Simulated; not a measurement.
# Dielectric response of MgF2 (110) films, part 2 of 6

Aim: the electronic and static ε of rutile MgF2 (110) from films of several thicknesses in a field.

Plane-wave DFT, PBE, built-in PAW (the session's first sound run).

So far. Step 2 (Relaxation, 12 atoms, units 2): The gap is 6.07 eV, with the valence edge 9.18 eV and the conduction edge 3.12 eV under the upper vacuum level.

### 3. Single point on the relaxed film, 12 atoms, units 2

The film was relaxed beforehand; a single point on the relaxed positions gives its levels and potential.

The input, input.yaml:

```yaml
crystal:
  lattice:
    - [3.052, 0.0, 0.0]
    - [0.0, 6.54073773, 0.0]
    - [0.0, 0.0, 23.847419527]
  atoms:
    - { symbol: F, position: [0.0, 0.5, 0.3691221339] }
    - { symbol: Mg, position: [0.0, 0.0, 0.4404703984] }
    - { symbol: Mg, position: [0.5, 0.5, 0.4164355042] }
    - { symbol: F, position: [0.5, 0.8108967751, 0.4267692121] }
    - { symbol: F, position: [0.5, 0.1891032249, 0.4267692121] }
    - { symbol: F, position: [0.0, 0.5, 0.4787082809] }
    - { symbol: F, position: [0.0, 0.0, 0.5212917188] }
    - { symbol: Mg, position: [0.0, 0.5, 0.5595296018] }
    - { symbol: Mg, position: [0.5, 0.0, 0.5835644959] }
    - { symbol: F, position: [0.5, 0.3108967748, 0.5732307879] }
    - { symbol: F, position: [0.5, 0.6891032252, 0.5732307879] }
    - { symbol: F, position: [0.0, 0.0, 0.630877866] }
kpoints:
  mp_grid: { grid: [8, 4, 1] }
hamiltonian:
  xc: pbe
scf:
  occupations: { method: fixed }
  convergence: { dr2_threshold: 1.0e-09 }
efield:
  axis: 3
  dipole_correction: true
  ramp_position: 0.97
  ramp_width: 0.06
output:
  eigenvalues: true
  write_potential: true
  write_density: true
  volumetric_format: npy
```

The run is started by

```console
dft run input.yaml --threads 4 --pin off --max-ram 16384MiB --backend cpu --events-out ev --progress --plain --runs-dir out
```

Numbers of over 12 decimals in the logs are rounded to 6 here.

The log of the run:

```text
[...]
Crystal: 12 atoms, lattice volume = 476.050 Å³
Basis set: ecut = 420 eV, 9229 PW (Γ)
Bands: 60, of which v1, the nominal top of the filled ones, is band 48 counted from 1 (47 counted from 0)
Symmetry: 4 space group operations
k-points: 15 of 32
[...]
SCF iter   1: F=—  HF=-14180.867694 eV  |F-HF|=—  |Δ(HF+E_count)|=         —  Δρ=1.12e-3  dr2=8.40e-3  ethr=1.77e-3  p=0.000 e·Å  D=4.21e-9 V/Å  ΔV_dip=-0.00 eV  dr2_dipole=3.01e-9  V_vac-E_F(+/−)=8.96/8.96 eV  ⟨swp⟩=6.1  Hψ=3038  notcnv=0  defer=147
[...]
SCF iter   8: F=-14180.875146 eV  HF=-14180.875146 eV  |F-HF|=2.21e-9  |Δ(HF+E_count)|=   5.29e-8  Δρ=5.01e-7  dr2=7.68e-10  ethr=1.04e-12  p=-0.000 e·Å  D=-1.03e-5 V/Å  ΔV_dip=0.00 eV  dr2_dipole=5.28e-15  V_vac-E_F(+/−)=9.18/9.18 eV  ⟨swp⟩=18.4  Hψ=5397  notcnv=0
SCF 1 converged in 8 iterations: F = -14180.875146 eV  dr2 = 7.68e-10
[...]
SCF converged after 8 iterations
Free energy (F): -14180.875146 eV
[...]
Internal energy: -14180.875146 eV  (E = F + TS)
E sigma→0 (E₀):  -14180.875146 eV
Fermi energy:    -5.766651 eV
Dipole field:    D = -0.000010 V/Å  (p = -0.000027 e·Å, saw-weighted, corrected)
Work function:   Φ+ = 9.1846 eV   Φ− = 9.1843 eV
[...]
--- Band table (eV; the first three rows and the last of 15) ---
  k-point 0: bands = [... 44 lower, -6.1734, -6.0944, -5.8472, -5.8183, 0.3015, 1.2629, 2.7833, 3.4894, ... 8 higher]
  k-point 1: bands = [... 44 lower, -6.1562, -6.0950, -5.8761, -5.8534, 0.6321, 1.4516, 2.9134, 3.0575, ... 8 higher]
  k-point 2: bands = [... 44 lower, -6.1157, -6.1155, -5.8973, -5.8972, 1.3850, 1.3859, 2.5853, 2.5859, ... 8 higher]
  k-point 14: bands = [... 44 lower, -5.9698, -5.9697, -5.7858, -5.7856, 4.4697, 4.4711, 5.4829, 5.4836, ... 8 higher]
```

Elapsed: 13 s, on 4 threads of Arm Neoverse V1, shared host; peak memory 1.1 GiB; 50 s of CPU time.

Numbers from this step:

```yaml
dipole_along_the_normal: -2.69e-5 e·Å
electron_affinity_upper_face: 3.116 eV
```

Running mean over 3.27 Å of the planar mean; the ramp of the sawtooth is left out. Electron's electrostatic potential energy less the highest filled level against z:

```csv
z (Å),electron's electrostatic potential energy less the highest filled level (eV)
3,9.18
4,9.18
5,9.18
6,9.17
7,8.75
8,6.91
9,2.06
10,-0.241
11,-0.458
12,-0.00359
13,-0.416
14,-0.0575
15,2.74
16,7.32
17,8.92
18,9.18
19,9.18
20,9.18
```

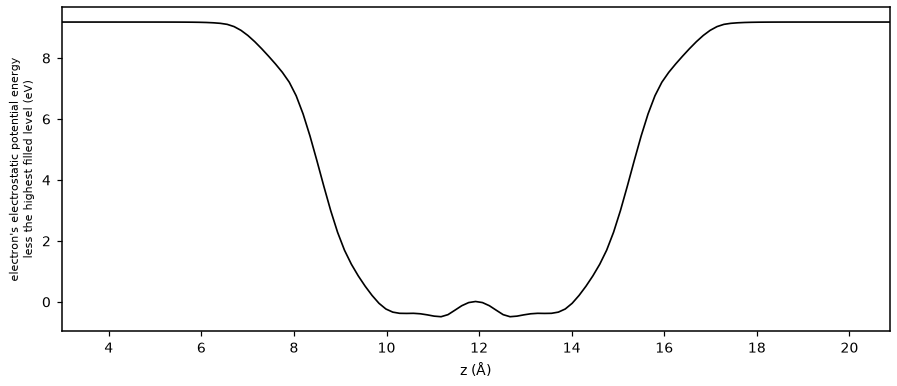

Electron's electrostatic potential energy less the highest filled level against z.

The gap is 6.07 eV, with the valence edge 9.18 eV and the conduction edge 3.12 eV under the upper vacuum level.

### 4. Single point, 12 atoms, units 2, field 0.05 V/Å

A sawtooth potential applies the field, turning back in the middle of the vacuum. With the dipole correction the typed value is the field outside the slab. The induced dipole is small, so the SCF threshold is tight.

input.yaml: that of step 3 with these lines changed.

```diff
@@ -24,3 +24,3 @@
   occupations: { method: fixed }
-  convergence: { dr2_threshold: 1.0e-09 }
+  convergence: { dr2_threshold: 1.0e-10 }
 efield:
@@ -30,4 +30,4 @@
   ramp_width: 0.06
+  amplitude: 0.05
 output:
-  eigenvalues: true
   write_potential: true
```

The log of the run:

```text
[...]
Crystal: 12 atoms, lattice volume = 476.050 Å³
Basis set: ecut = 420 eV, 9229 PW (Γ)
Bands: 60, of which v1, the nominal top of the filled ones, is band 48 counted from 1 (47 counted from 0)
Symmetry: 4 space group operations
k-points: 15 of 32
[...]
SCF iter   1: F=—  HF=-14186.966081 eV  |F-HF|=—  |Δ(HF+E_count)|=         —  Δρ=6.73e-2  dr2=1.99e1  ethr=3.10e-3  p=0.038 e·Å  D=1.45e-2 V/Å  ΔV_dip=-0.35 eV  dr2_dipole=2.33e-4  V_vac-E_F(+/−)=13.31/12.56 eV  ⟨swp⟩=5.4  Hψ=3050  notcnv=0  defer=147
[...]
SCF iter  12: F=-14180.875648 eV  HF=-14180.875648 eV  |F-HF|=4.37e-11  |Δ(HF+E_count)|=  1.53e-10  Δρ=4.62e-8  dr2=4.02e-12  ethr=1.00e-12  p=0.020 e·Å  D=7.64e-3 V/Å  ΔV_dip=-0.18 eV  dr2_dipole=4.25e-15  V_vac-E_F(+/−)=9.55/8.64 eV  ⟨swp⟩=19.0  Hψ=4471  notcnv=0
SCF 1 converged in 12 iterations: F = -14180.875648 eV  dr2 = 4.02e-12
[...]
SCF converged after 12 iterations
[...]
Free energy (F): -14180.875648 eV
[...]
Internal energy: -14180.875648 eV  (E = F + TS)
E sigma→0 (E₀):  -14180.875648 eV
Fermi energy:    -5.694555 eV
Dipole field:    D = 0.007644 V/Å  (p = 0.020110 e·Å, saw-weighted, corrected)
Work function:   not extracted (applied field tilts the vacuum); planar V_es + V_field profile in the machine report
[...]
--- Band table (eV; the first three rows and the last of 15) ---
  k-point 0: bands = [... 44 lower, -6.1319, -6.0508, -5.9084, -5.7570, 0.2977, 1.2635, 2.7608, 3.3043, ... 8 higher]
  k-point 1: bands = [... 44 lower, -6.1311, -6.0516, -5.9346, -5.7907, 0.6276, 1.4531, 2.8979, 3.0478, ... 8 higher]
  k-point 2: bands = [... 44 lower, -6.1303, -6.0576, -5.9564, -5.8260, 1.3333, 1.4340, 2.5623, 2.6021, ... 8 higher]
  k-point 14: bands = [... 44 lower, -6.0443, -5.9015, -5.8563, -5.7087, 4.3993, 4.5408, 5.4380, 5.5252, ... 8 higher]
```

It took 14 s on 4 threads; peak memory 1.1 GiB.

Numbers from this step:

* gap on the k-mesh: 5.992 eV
* dipole along the normal: 0.02011 e·Å

The dipole is 0.0201 e·Å, and the gap on the mesh 5.992 eV.

### 5. Single point, 12 atoms, units 2, field -0.05 V/Å

input.yaml: that of step 4 with these lines changed.

```diff
@@ -30,3 +30,3 @@
   ramp_width: 0.06
-  amplitude: 0.05
+  amplitude: -0.05
 output:
```

The log of the run:

```text
[...]
Crystal: 12 atoms, lattice volume = 476.050 Å³
Basis set: ecut = 420 eV, 9229 PW (Γ)
Bands: 60, of which v1, the nominal top of the filled ones, is band 48 counted from 1 (47 counted from 0)
Symmetry: 4 space group operations
k-points: 15 of 32
[...]
k-point 0: bands = [... 44 lower, -6.1320, -6.0509, -5.9082, -5.7571, 0.2976, 1.2635, 2.7608, 3.3063, ... 8 higher]
  k-point 1: bands = [... 44 lower, -6.1313, -6.0517, -5.9345, -5.7909, 0.6274, 1.4531, 2.8978, 3.0479, ... 8 higher]
  k-point 2: bands = [... 44 lower, -6.1305, -6.0577, -5.9563, -5.8262, 1.3322, 1.4350, 2.5628, 2.6014, ... 8 higher]
  k-point 14: bands = [... 44 lower, -6.0442, -5.9016, -5.8562, -5.7089, 4.3978, 4.5423, 5.4371, 5.5259, ... 8 higher]
[key lines of the parts left out:]
SCF converged after 12 iterations
Free energy (F): -14180.875650 eV
Fermi energy:    -5.694714 eV
Dipole field:    D = -0.007664 V/Å  (p = -0.020164 e·Å, saw-weighted, corrected)
```

The job ended after 14 s (4 threads; peak memory 1.1 GiB).

The dipole is -0.0202 e·Å, and the gap on the mesh 5.992 eV.

### 6. Response with the atoms held, 12 atoms, units 2

This step: plane-wave DFT, PBE, built-in PAW; response to a field along the normal, atoms held.

The two fields give this film's response with the atoms held: the electronic part.

Numbers from this step:

```
equivalent conductor thickness p/(ε₀AE) : 3.651 Å
distance between the outer atoms        : 6.242 Å
thickness                               : 6.541 Å
```

Local field over the applied field, running mean. From the potentials at -0.05 and 0.05 V/Å; running mean over 3.27 Å, taken twice. Table of local field over applied field by z:

```csv
z (Å),local field over applied field
4,0.997
6,0.970
8,0.790
10,0.560
12,0.497
14,0.572
16,0.809
18,0.976
```

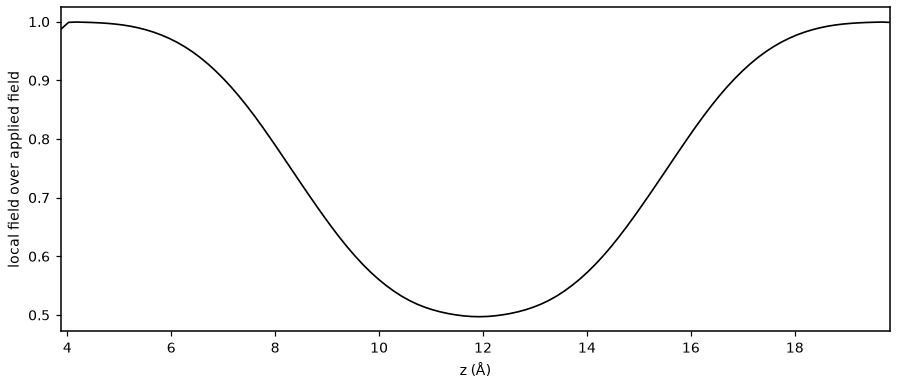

Local field over applied field against z.

The induced electron density oscillates, so the rows of the table below give means over windows of 1.34 Å about each position, cut where the curve ends. Its maxima inside the range that stand out by 2 % of the span (Å: e/Å³ per V/Å): 8.2: 0.00179, 8.9: 0.00151, 9.5: 0.00122, 10.3: 5.3e-4, 11.6: 9.3e-4, 13.0: 0.00106, 13.9: 4.3e-4, 14.5: -0.00109, 15.2: -7.2e-4. Its minima: 8.6: 7.2e-4, 9.4: 0.00109, 10.0: -4.3e-4, 10.9: -0.00106, 12.2: -9.3e-4, 13.6: -5.4e-4, 14.3: -0.00122, 14.9: -0.00151, 15.6: -0.00179.

Electrons, planar mean, per unit field. Table of induced electron density by z; means over each step:

```csv
z (Å),induced electron density (e/Å³ per V/Å)
4.55,4.0e-7
5.89,1.8e-5
7.23,4.7e-4
8.57,0.00135
9.91,5.0e-4
11.25,-3.0e-4
12.59,3.0e-4
13.93,-4.8e-4
15.27,-0.00135
16.61,-4.9e-4
17.95,-1.9e-5
19.29,-4.6e-7
```

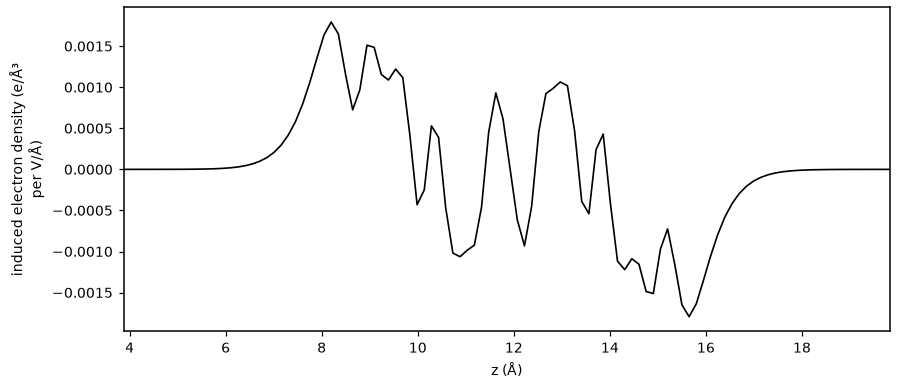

Induced electron density, plotted against z.

By hand: between -0.05 and 0.05 V/Å the dipole changes by 0.04027 e·Å, a slope of 0.4027 e·Å²/V. A perfect conductor of thickness t has p = ε₀AEt, so t = 180.95 × 0.4027 / 19.962 = 3.65 Å (e/ε₀ = 180.95 V·Å, A in Å²).

The induced dipole is that of a conductor 3.65 Å thick.

### 7. Relaxing in the field, 12 atoms, field 0.05 V/Å

This step: plane-wave DFT, PBE, built-in PAW.

Now the atoms may follow the field. A weak field makes forces of meV/Å to tens of meV/Å, so the force tolerance is set well below the usual one.

input.yaml: that of step 5 with these lines changed.

```diff
@@ -30,3 +30,6 @@
   ramp_width: 0.06
-  amplitude: -0.05
+  amplitude: 0.05
+relax:
+  f_tol: 0.0006
+  max_steps: 70
 output:
```

The log of the run:

```text
[...]
Crystal: 12 atoms, lattice volume = 476.050 Å³
Basis set: ecut = 420 eV, 9229 PW (Γ), exchange–correlation on 48×90×320 points (8 copies of the dense FFT grid, shifted against one another)
Bands: 60, of which v1, the nominal top of the filled ones, is band 48 counted from 1 (47 counted from 0)
Symmetry: 4 space group operations
k-points: 15 of 32
[...]
SCF iter   1: F=—  HF=-14186.964866 eV  |F-HF|=—  |Δ(HF+E_count)|=         —  Δρ=6.73e-2  dr2=1.99e1  ethr=3.10e-3  p=0.038 e·Å  D=1.45e-2 V/Å  ΔV_dip=-0.35 eV  dr2_dipole=2.33e-4  V_vac-E_F(+/−)=13.31/12.56 eV  ⟨swp⟩=5.4  Hψ=2989  notcnv=0  defer=144
[...]
SCF iter  12: F=-14180.874930 eV  HF=-14180.874930 eV  |F-HF|=6.55e-11  |Δ(HF+E_count)|=  1.80e-10  Δρ=4.42e-8  dr2=3.77e-12  ethr=1.00e-12  p=0.020 e·Å  D=7.65e-3 V/Å  ΔV_dip=-0.18 eV  dr2_dipole=8.47e-15  V_vac-E_F(+/−)=9.55/8.64 eV  ⟨swp⟩=7.0  Hψ=4500  notcnv=0
SCF 1 converged in 12 iterations: F = -14180.874930 eV  dr2 = 3.77e-12
[...]
relax step   1: F+E_penalty+E_count = -14180.87493014 eV  Δ(F+E_penalty+E_count) = +0.000e0 eV  max|allowed force component| = 5.008e-2 eV/Å  Δτ_max = 0.0000 Å  (12 SCF iters, accepted)
[...]
SCF iter   7: F=-14180.875158 eV  HF=-14180.875158 eV  |F-HF|=8.91e-11  |Δ(HF+E_count)|=  1.73e-10  Δρ=1.48e-7  dr2=3.35e-11  ethr=1.00e-12  p=0.027 e·Å  D=1.01e-2 V/Å  ΔV_dip=-0.24 eV  dr2_dipole=1.95e-14  V_vac-E_F(+/−)=9.55/8.70 eV  ⟨swp⟩=7.1  Hψ=4616  notcnv=0
SCF 2 converged in 7 iterations: F = -14180.875158 eV  dr2 = 3.35e-11
[...]
relax step   2: F+E_penalty+E_count = -14180.87515822 eV  Δ(F+E_penalty+E_count) = -2.281e-4 eV  max|allowed force component| = 2.609e-2 eV/Å  Δτ_max = 0.0017 Å  (7 SCF iters, accepted)
SCF iter   1: F=—  HF=-14180.875259 eV  |F-HF|=—  |Δ(HF+E_count)|=         —  Δρ=4.21e-5  dr2=4.75e-5  ethr=2.87e-7  p=0.027 e·Å  D=1.01e-2 V/Å  ΔV_dip=-0.24 eV  dr2_dipole=1.83e-5  V_vac-E_F(+/−)=9.55/8.70 eV  ⟨swp⟩=2.0  Hψ=1527  notcnv=0  defer=150
[...]
SCF iter   7: F=-14180.875227 eV  HF=-14180.875227 eV  |F-HF|=1.46e-11  |Δ(HF+E_count)|=  2.18e-11  Δρ=1.14e-7  dr2=2.49e-11  ethr=1.00e-12  p=0.032 e·Å  D=1.21e-2 V/Å  ΔV_dip=-0.29 eV  dr2_dipole=4.96e-13  V_vac-E_F(+/−)=9.55/8.75 eV  ⟨swp⟩=7.0  Hψ=4327  notcnv=0
SCF 3 converged in 7 iterations: F = -14180.875227 eV  dr2 = 2.49e-11
relax step   3: F+E_penalty+E_count = -14180.87522651 eV  Δ(F+E_penalty+E_count) = -6.829e-5 eV  max|allowed force component| = 3.924e-3 eV/Å  Δτ_max = 0.0010 Å  (7 SCF iters, accepted)
[...]
relax step   4: F+E_penalty+E_count = -14180.87522886 eV  Δ(F+E_penalty+E_count) = -2.356e-6 eV  max|allowed force component| = 7.160e-4 eV/Å  Δτ_max = 0.0003 Å  (5 SCF iters, accepted)
SCF iter   1: F=—  HF=-14180.875229 eV  |F-HF|=—  |Δ(HF+E_count)|=         —  Δρ=3.38e-6  dr2=8.40e-8  ethr=9.85e-10  p=0.032 e·Å  D=1.22e-2 V/Å  ΔV_dip=-0.29 eV  dr2_dipole=6.74e-10  V_vac-E_F(+/−)=9.55/8.75 eV  ⟨swp⟩=3.0  Hψ=2472  notcnv=0  defer=110
[...]
SCF iter   5: F=-14180.875229 eV  HF=-14180.875229 eV  |F-HF|=2.91e-11  |Δ(HF+E_count)|=  2.73e-11  Δρ=4.25e-8  dr2=3.89e-12  ethr=1.00e-12  p=0.032 e·Å  D=1.22e-2 V/Å  ΔV_dip=-0.29 eV  dr2_dipole=6.59e-15  V_vac-E_F(+/−)=9.55/8.75 eV  ⟨swp⟩=6.0  Hψ=4094  notcnv=0
SCF 5 converged in 5 iterations: F = -14180.875229 eV  dr2 = 3.89e-12
relax step   5: F+E_penalty+E_count = -14180.87522899 eV  Δ(F+E_penalty+E_count) = -1.250e-7 eV  max|allowed force component| = 9.651e-5 eV/Å  Δτ_max = 0.0001 Å  (5 SCF iters, accepted)
NSCF: frozen V_eff on 15 k-points
[...]
SCF converged after 5 iterations
[...]
Free energy (F): -14180.875229 eV
[...]
Internal energy: -14180.875229 eV  (E = F + TS)
E sigma→0 (E₀):  -14180.875229 eV
Fermi energy:    -5.746600 eV
Dipole field:    D = 0.012202 V/Å  (p = 0.032101 e·Å, saw-weighted, corrected)
Work function:   not extracted (applied field tilts the vacuum); planar V_es + V_field profile in the machine report
[...]
--- Forces (eV/Å), atoms counted from 1 ---
  atom   1  F     -0.00000000    -0.00000000     0.00000706
  atom   2  Mg     0.00000000     0.00000000    -0.00009751
  atom   3  Mg    -0.00000000     0.00000000     0.00001153
  atom   4  F     -0.00000000     0.00001267     0.00002312
  atom   5  F      0.00000000    -0.00001267     0.00002312
  atom   6  F     -0.00000000    -0.00000000     0.00002608
  atom   7  F     -0.00000000    -0.00000000     0.00002732
  atom   8  Mg     0.00000000     0.00000000    -0.00009045
  atom   9  Mg    -0.00000000    -0.00000000     0.00000331
  atom  10  F     -0.00000000    -0.00001254     0.00002016
  atom  11  F      0.00000000     0.00001254     0.00002016
  atom  12  F     -0.00000000     0.00000000     0.00001415
  max |Σ_I F_I| component: 1.20e-5 eV/Å
--- Band table (eV; the first three rows and the last of 15) ---
  k-point 0: bands = [... 44 lower, -6.1818, -6.0863, -5.8612, -5.8047, 0.3003, 1.2615, 2.7689, 3.3544, ... 8 higher]
  k-point 1: bands = [... 44 lower, -6.1660, -6.0858, -5.8910, -5.8386, 0.6308, 1.4505, 2.9021, 3.0547, ... 8 higher]
  k-point 2: bands = [... 44 lower, -6.1409, -6.0916, -5.9195, -5.8744, 1.3648, 1.4042, 2.5731, 2.5926, ... 8 higher]
  k-point 14: bands = [... 44 lower, -5.9978, -5.9423, -5.8106, -5.7609, 4.4474, 4.4945, 5.4604, 5.5027, ... 8 higher]
--- Relaxed structure (5 steps of the walk, 5 accepted, 0 SCFs on fresh bases) ---
  F+E_penalty+E_count = -14180.87522899 eV   max|allowed force component| = 9.651e-5 eV/Å
  atoms:
    - { symbol: F, position: [0, 0.5, 0.369104] }
    - { symbol: Mg, position: [0, 0, 0.440555] }
    - { symbol: Mg, position: [0.500000, 0.5, 0.416533] }
    - { symbol: F, position: [0.500000, 0.810934, 0.426687] }
    - { symbol: F, position: [0.500000, 0.189066, 0.426687] }
    - { symbol: F, position: [0, 0.5, 0.478698] }
    - { symbol: F, position: [0, 0, 0.521288] }
    - { symbol: Mg, position: [0, 0.5, 0.559612] }
    - { symbol: Mg, position: [0.500000, 0, 0.583668] }
    - { symbol: F, position: [0.500000, 0.310866, 0.573151] }
    - { symbol: F, position: [0.500000, 0.689134, 0.573151] }
    - { symbol: F, position: [0, 0, 0.630866] }
```

It took 37 s on 4 threads; peak memory 0.97 GiB.

No atom moved by 0.005 Å in the relaxation.

This step gave:

```
gap on the k-mesh       : 6.047 eV
dipole along the normal : 0.03210 e·Å
```

The relaxation took 5 steps and lowered the energy by 3.0e-4 eV; the largest force on the free atoms ends at 9.7e-5 eV/Å.

The dipole is 0.0321 e·Å, and the gap on the mesh 6.047 eV.

### 8. Field on, atoms free, 12 atoms, field -0.05 V/Å

The opposite sign, again from the field-free geometry; the difference of the two cancels what relaxes without a field.

input.yaml: that of step 7 with these lines changed.

```diff
@@ -30,3 +30,3 @@
   ramp_width: 0.06
-  amplitude: 0.05
+  amplitude: -0.05
 relax:
```

The log of the run:

```text
[...]
Crystal: 12 atoms, lattice volume = 476.050 Å³
Basis set: ecut = 420 eV, 9229 PW (Γ), exchange–correlation on 48×90×320 points (8 copies of the dense FFT grid, shifted against one another)
Bands: 60, of which v1, the nominal top of the filled ones, is band 48 counted from 1 (47 counted from 0)
Symmetry: 4 space group operations
k-points: 15 of 32
[...]
- { symbol: F, position: [0.500000, 0.810866, 0.426849] }
    - { symbol: F, position: [0.500000, 0.189134, 0.426849] }
    - { symbol: F, position: [0, 0.5, 0.478712] }
    - { symbol: F, position: [0, 0, 0.521302] }
    - { symbol: Mg, position: [0, 0.5, 0.559445] }
    - { symbol: Mg, position: [0.500000, 0, 0.583467] }
    - { symbol: F, position: [0.500000, 0.310934, 0.573313] }
    - { symbol: F, position: [0.500000, 0.689066, 0.573313] }
    - { symbol: F, position: [0, 0, 0.630896] }
[key lines of the parts left out:]
SCF converged after 5 iterations
Free energy (F): -14180.875229 eV
Fermi energy:    -5.746600 eV
Dipole field:    D = -0.012202 V/Å  (p = -0.032101 e·Å, saw-weighted, corrected)
```

Wall time 37 s (4 threads); peak memory 0.96 GiB; 2.4 min of CPU time.

Hardly anything moved in the relaxation; the energy changed by under 0.2 meV an atom.

The relaxation took 5 steps and lowered the energy by 3.0e-4 eV; the largest force on the free atoms ends at 9.6e-5 eV/Å.

The dipole is -0.0321 e·Å, and the gap on the mesh 6.047 eV.

(Continued in part 3 of 6.)

[Logs are printed without paths, hosts, clocks, repeated set-up lines and the standing remarks that a program may print on its own settings, such as how far it seeks lower states.]

[Hosts, paths, dates, database ids (printed as entryN), source tags and the programs' standing remarks are cut or masked in the printed files.]

[Maps of the electrostatic potential energy from the program leave out the sawtooth potential of an applied field or a dipole correction, so their vacuum need not be flat; planar profiles and work functions include it.]
